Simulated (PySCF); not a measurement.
## Electronic structure of C₂H₆HfO₂ (charge +2) in real space

```xyz
11

Hf    0.0000    0.0000   -0.4185
O     1.4519    0.0094    0.6685
C     2.4169    0.0110    1.7446
H     3.3957   -0.2292    1.3086
H     2.4213    1.0159    2.1897
H     2.1118   -0.7430    2.4828
O    -1.4519   -0.0094    0.6685
C    -2.4169   -0.0110    1.7446
H    -3.3957    0.2292    1.3086
H    -2.4213   -1.0159    2.1897
H    -2.1118    0.7430    2.4828
```

Core potentials replace the inner electrons of Hf.

The calculation used RKS PBE0, Hf def2-SVP with ECP60, O def2-SVP, C def2-SVP, H def2-SVP; non-relativistic Hamiltonian with scalar-relativistic core potentials where named; density fitting in PySCF.

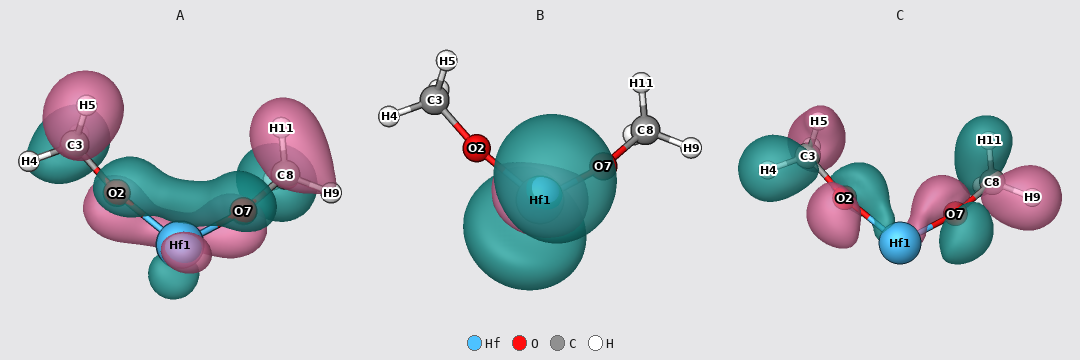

Figure 1. Three frontier orbitals at ±0.1 Å⁻³ᐟ² (teal and pink are the two phases), in no order.

Question: Order the three orbitals by energy and name them.

Answer: A is the HOMO−1 (−18.71 eV). By Hirshfeld shares it lies mainly on C3 (about 15 %), C8 (about 15 %), O7 (about 15 %), O2 (about 15 %), Hf1 (about 10 %), H5 (about 10 %) and H10 (about 10 %). C is the HOMO (−18.38 eV). By Hirshfeld shares it lies mainly on O2 (about 20 %), O7 (about 20 %), C8 (about 15 %), C3 (about 15 %), H4 (about 10 %) and H9 (about 10 %). B is the LUMO (−13.81 eV). It lies mainly on Hf1 (about 95 %).

Question: What is the HOMO–LUMO gap?

Answer: 4.57 eV between the orbital energies.

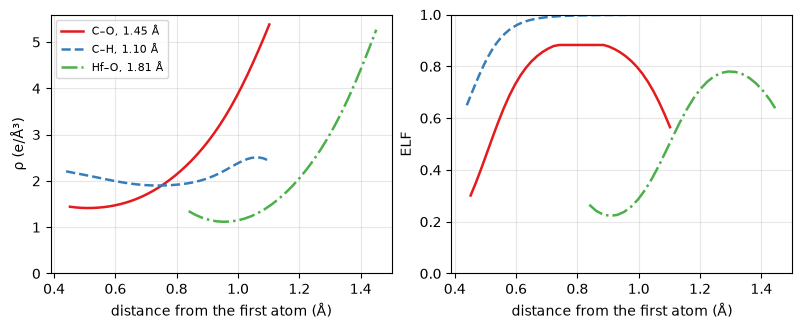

Figure 2. Electron density and electron localisation function along straight lines between neighbouring atoms. The curves leave out the atomic cores.

Question: What can be read from the curves?

Answer: C–O (1.45 Å): ρ at the midpoint is about 1.8 e/Å³, with its minimum of 1.4 e/Å³ about 0.5 Å from C; the ELF peaks at about 0.90 between the atoms, as expected for a shared but strongly polarised pair.
C–H (1.10 Å): ρ is about 2.1 e/Å³ halfway; the ELF climbs to about 1 towards the hydrogen, as it does in any bond to H: an ordinary covalent bond to hydrogen.
Hf–O (1.81 Å): the density is about 1.2 e/Å³ at the midpoint; the ELF peaks at about 0.80 in the valence shell of O, 0.5 Å from its nucleus, and drops to about 0.20 between the two atoms.

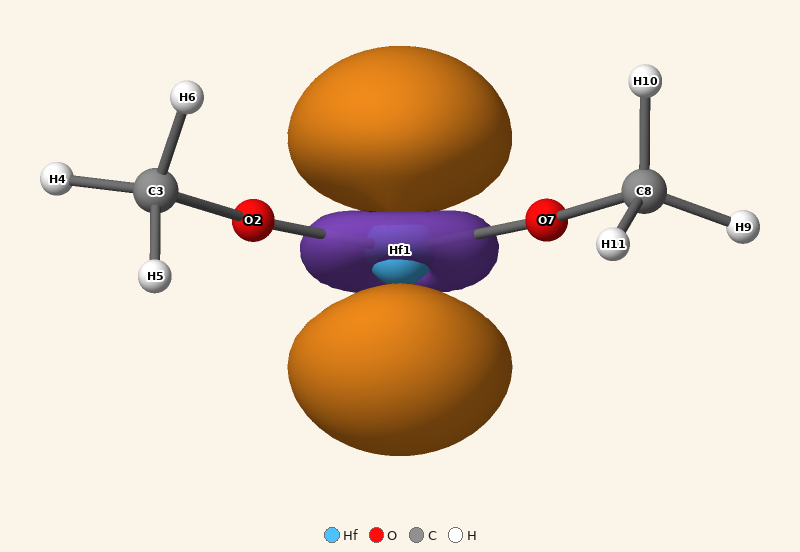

Figure 3. The LUMO at ±0.15 Å⁻³ᐟ² (orange and purple are the two phases), seen from one side.

Question: Where does this orbital lie, and at what energy?

Answer: By Hirshfeld shares it lies mainly on Hf1 (about 95 %). Its energy is −13.81 eV.

Run time: the PySCF run behind this (11 atoms in its input) needed 46 s on 2 threads of Arm Neoverse V2. The host was shared with other jobs, which can slow a run.
